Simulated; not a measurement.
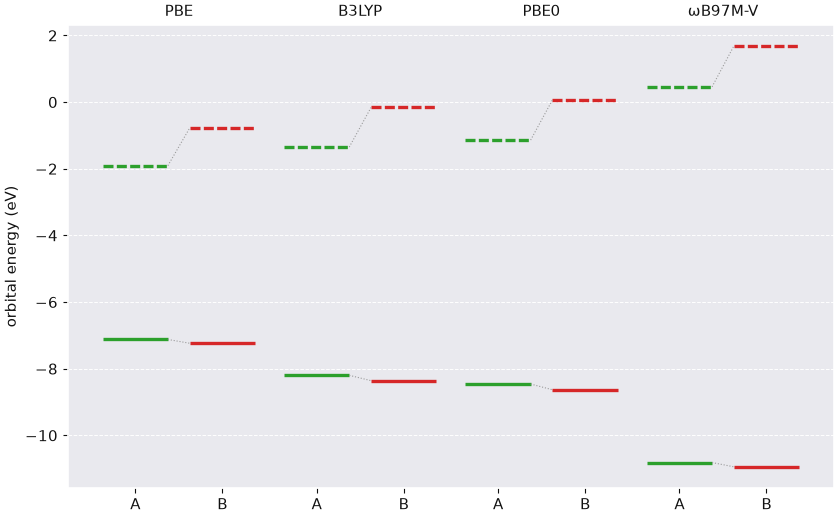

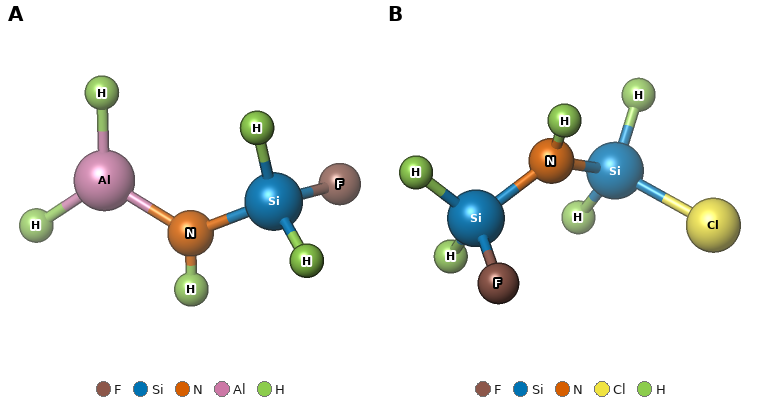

One change: A, AlSiNH₅F (SMILES F[SiH2][NH][AlH2]), becomes B, Si₂NH₅ClF (SMILES F[SiH2]N[SiH2]Cl). AlH₂ on N is replaced by SiH₂Cl (bound through Si). HOMO (solid) and LUMO (dashed) computed in def2-TZVPP at PBE0-D4/def2-TZVP geometries, both minima by their frequencies, gas phase. Empty levels above zero depend strongly on the basis.

What does the change do to HOMO and LUMO?

Answer. PBE: the HOMO falls by 0.11 eV, the LUMO rises by 1.13 eV, and the separation goes from 5.21 to 6.45 eV. B3LYP: the HOMO falls by 0.16 eV, the LUMO rises by 1.19 eV, and the separation goes from 6.85 to 8.20 eV. PBE0: the HOMO falls by 0.17 eV, the LUMO rises by 1.20 eV, and the separation goes from 7.32 to 8.69 eV. ωB97M-V: the HOMO falls by 0.13 eV, the LUMO rises by 1.22 eV, and the separation goes from 11.27 to 12.62 eV.

Do the functionals agree on the effect?

Answer. They agree on the direction for both levels; the HOMO shift lies between −0.17 and −0.11 eV and the LUMO shift between 1.13 and 1.22 eV, while the separations themselves differ by up to 6.2 eV between functionals.

Caveats: one conformer of each flexible molecule.
